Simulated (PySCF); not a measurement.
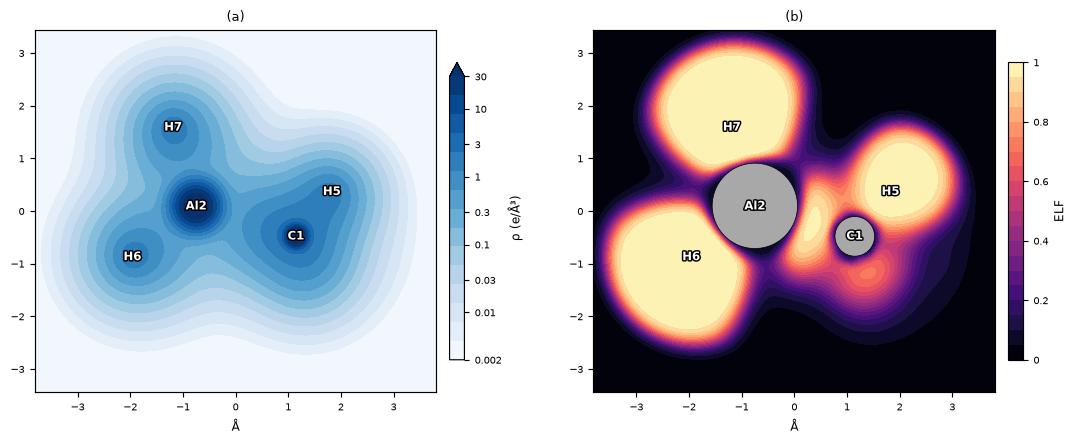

The picture shows: CH5Al (SMILES [CH3][AlH2]). (a) electron density; (b) electron localisation function on the plane of atoms C1, Al2 and H7. Grey discs cover the atomic cores in the ELF map.

Geometry: GFN2-xTB.

The calculation used CAM-B3LYP/def2-SVPD, SCF density, gas phase (PySCF 2.14.0).

```json
{"atom": "C", "x (Å)": "-0.9155", "y (Å)": "-0.0147", "z (Å)": "0.0174"}
{"atom": "Al", "x (Å)": "1.0682", "y (Å)": "0.0276", "z (Å)": "-0.0260"}
{"atom": "H", "x (Å)": "-1.3722", "y (Å)": "0.5686", "z (Å)": "-0.7923"}
{"atom": "H", "x (Å)": "-1.3365", "y (Å)": "0.3850", "z (Å)": "0.9486"}
{"atom": "H", "x (Å)": "-1.2994", "y (Å)": "-1.0388", "z (Å)": "-0.0798"}
{"atom": "H", "x (Å)": "1.9106", "y (Å)": "1.3258", "z (Å)": "-0.1218"}
{"atom": "H", "x (Å)": "1.9481", "y (Å)": "-1.2487", "z (Å)": "0.0269"}
```

Q: What does the map show?

A: The plane passes through C, Al and H nuclei. C–Al (1.98 Å): ρ is about 0.7 e/Å³ halfway; the ELF peaks at about 0.95 between the atoms; a polar covalent bond. C–H (1.10 Å): the density is about 1.9 e/Å³ at the midpoint; the ELF climbs to about 1 towards the hydrogen, as it does in any bond to H (a covalent bond by its length). Al–H (1.55 Å): the density is about 0.57 e/Å³ at the midpoint; the ELF climbs to about 1 towards the hydrogen.

Timing: the TDDFT CAM-B3LYP/def2-SVPD run behind this (7 atoms in its input) took 6.4 s of wall time on one thread of Arm Neoverse N1, with a peak memory of 0.34 GiB. The host was shared with other jobs, which can slow a run.
